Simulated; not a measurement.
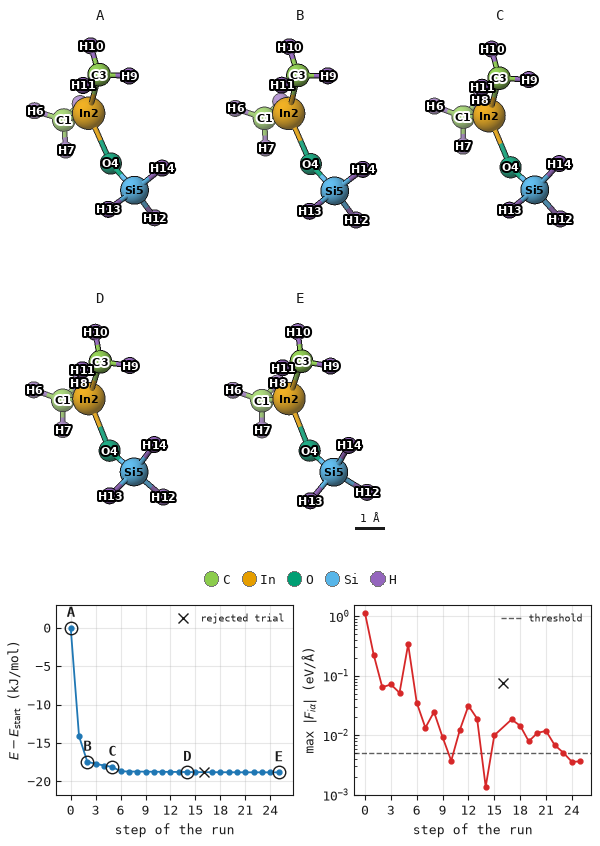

Frames of a relaxation of C₂H₉InOSi, marked on the history of the run. The picture is a ball-and-stick view, seen from a free direction.

The start comes from GFN2-xTB.

Level of theory: RKS PBE0-D4/def2-TZVP. Set-up: force threshold 0.005 eV/Å; at most 150 steps.

Q: What happens along the run?

A: The energy falls by 18.8 kJ/mol in 24 accepted moves (25 points after the start). Largest force component: 1.1 eV/Å at the start, 0.0036 eV/Å at the end. The line search rejected the trial step at point 16 of the run, counted from 0. The forces were under the threshold at step 10 (counted from 0), but the run went on from there. H12 moves most after the best rigid fit: 0.61 Å. Largest moves by element: H 0.61 Å, C 0.23 Å, O 0.20 Å, In 0.10 Å, Si 0.06 Å. Some distances before and after: C1–In2 2.241 → 2.131 Å, In2–C3 2.242 → 2.136 Å, Si5–H12 1.467 → 1.492 Å, Si5–H14 1.476 → 1.498 Å. Among the angles between lasting bonds that change: In2–O4–Si5 150.9° → 139.0°, C1–In2–C3 147.1° → 142.3°, O4–Si5–H12 107.0° → 111.2°. Among other motions, groups turn about O4–Si5 by about 20°. The run took about 40 s of wall time on a shared GPU. From step 0 to 2: H10 moves most (0.16 Å), energy −17.5 kJ/mol. From step 2 to 5: H atoms move most (0.24 Å), energy −0.66 kJ/mol. From step 5 to 14: H14 moves most (0.20 Å), energy −0.67 kJ/mol. From step 14 to 25: H14 moves most (0.25 Å), energy −0.04 kJ/mol.

```
step  E − E(0), kJ/mol  largest force component, eV/Å      note
   0              0.00                         1.1150          
   1            -14.12                         0.2256          
   2            -17.45                         0.0642          
   3            -17.70                         0.0715          
   4            -17.94                         0.0519          
   5            -18.11                         0.3370          
   6            -18.68                         0.0352          
   7            -18.71                         0.0134          
   8            -18.72                         0.0247          
   9            -18.73                         0.0093          
  10            -18.74                         0.0037          
  11            -18.76                         0.0123          
  12            -18.76                         0.0314          
  13            -18.77                         0.0191          
  14            -18.78                         0.0014          
  15            -18.79                         0.0100          
  16            -18.75                         0.0755  rejected
  17            -18.80                         0.0185          
  18            -18.81                         0.0145          
  19            -18.81                         0.0079          
  20            -18.82                         0.0110          
  21            -18.82                         0.0119          
  22            -18.82                         0.0069          
  23            -18.82                         0.0051          
  24            -18.82                         0.0036          
  25            -18.82                         0.0036
```

Hardware used: one NVIDIA H100 GPU, with 2 threads of AMD EPYC 7R13. The host and GPU were shared with other jobs. The program was a development build.
